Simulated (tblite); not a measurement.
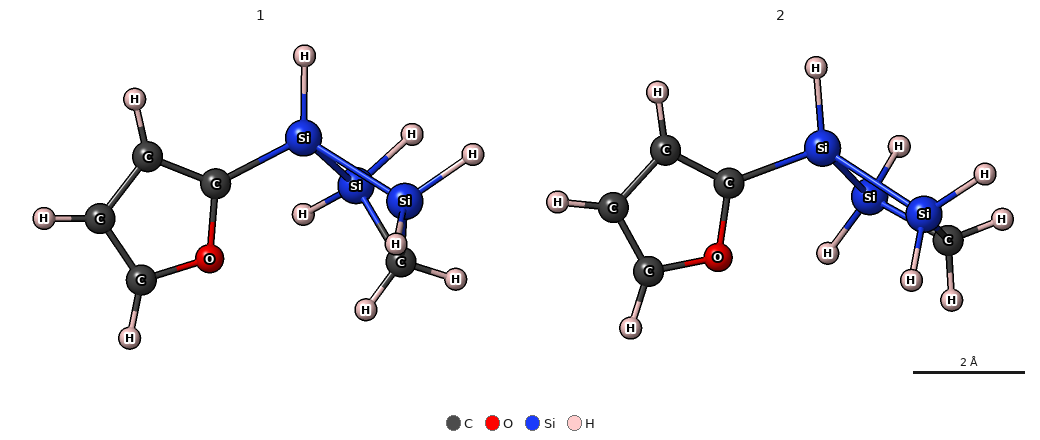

Two geometries of C₅H₁₀OSi₃, drawn at one scale. One is the start of a relaxation, the other its converged end. A ball-and-stick model, seen at a tilt.

Level of theory: tblite 0.8.0, GFN2-xTB geometry optimisation, gas phase. 

Which one is relaxed?

Structure 2 is the relaxed one. The energy falls by 11.6 kcal/mol in 97 geometry steps. An H atom moves most after the best rigid fit: 1.26 Å. Largest moves by element: H 1.26 Å, C 0.64 Å, Si 0.27 Å, O 0.22 Å. Near-neighbour distances that change, for instance: Si–Si 2.274 → 2.349 Å, C–C 1.402 → 1.369 Å, C–C 1.388 → 1.361 Å, C–Si 1.845 → 1.871 Å. Among the angles between lasting bonds that change: C–Si–H 115.5° → 103.0°, Si–C–Si 93.0° → 104.3°, Si–Si–H 112.3° → 119.8°. Groups turn about C–Si by about 35°, C–Si by about 35°, Si–Si by about 25°. Cost: 1.8 s on 1 thread of Arm Neoverse N1, with other jobs on the host.
